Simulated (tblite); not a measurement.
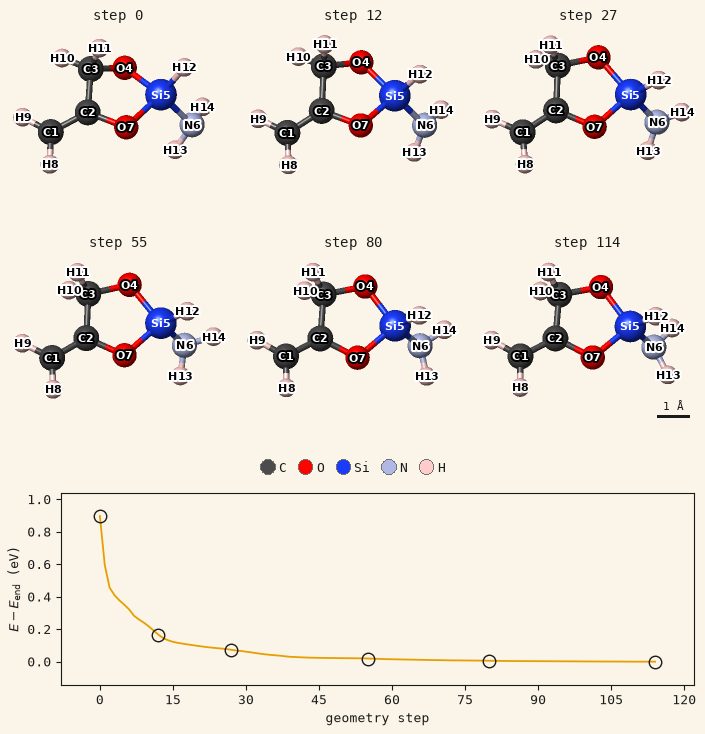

Frames of a relaxation of C₃H₇NO₂Si, marked on the history of the run. The picture is a ball-and-stick view, seen at a tilt.

Method: GFN2-xTB geometry optimisation, gas phase in tblite. 

Question: What happens along the run?

Answer: Over 114 geometry steps the energy falls by 0.897 eV. The largest moves after the best rigid fit, 0.75 Å, are those of H12 and H13. By element the largest moves are H 0.75 Å, O 0.56 Å, N 0.46 Å, C 0.27 Å, Si 0.17 Å. Among the contacts that change: Si5–O7 1.752 → 1.649 Å, O4–Si5 1.732 → 1.636 Å, Si5–N6 1.794 → 1.718 Å, N6–H14 1.050 → 1.007 Å. Bond angles that change, for instance: C3–O4–Si5 99.7° → 111.5°, C2–O7–Si5 102.9° → 111.6°, O7–Si5–H12 114.5° → 107.9°. Among other motions, torsion angles change about C2–C3 by about 50°, C3–O4 by about 45°, O4–Si5 by about 25°. From step 0 to 12: H11 moves most (0.34 Å), energy −0.731 eV. From step 12 to 27: H11 moves most (0.30 Å), energy −0.093 eV. From step 27 to 55: N6 moves most (0.24 Å), energy −0.054 eV. From step 55 to 80: H13 moves most (0.38 Å), energy −0.014 eV. From step 80 to 114: H14 moves most (0.30 Å), energy −0.006 eV.

| step | E − E(0), eV |
| --- | --- |
| 0 | 0.0000 |
| 1 | -0.3017 |
| 2 | -0.4413 |
| 3 | -0.4874 |
| 4 | -0.5194 |
| 5 | -0.5459 |
| 6 | -0.5752 |
| 7 | -0.6141 |
| 8 | -0.6369 |
| 9 | -0.6561 |
| 10 | -0.6789 |
| 15 | -0.7747 |
| 21 | -0.8037 |
| 26 | -0.8198 |
| 32 | -0.8440 |
| 37 | -0.8604 |
| 43 | -0.8723 |
| 48 | -0.8748 |
| 54 | -0.8770 |
| 59 | -0.8817 |
| 65 | -0.8852 |
| 70 | -0.8878 |
| 76 | -0.8901 |
| 81 | -0.8919 |
| 87 | -0.8937 |
| 92 | -0.8944 |
| 98 | -0.8954 |
| 103 | -0.8962 |
| 109 | -0.8969 |
| 114 | -0.8972 |

Time and hardware: the GFN2-xTB geometry optimisation behind this (14 atoms in its input) took 0.52 s of wall time on one thread of Arm Neoverse V2, with a peak memory of 0.24 GiB. The host was shared with other jobs, which can slow a run.
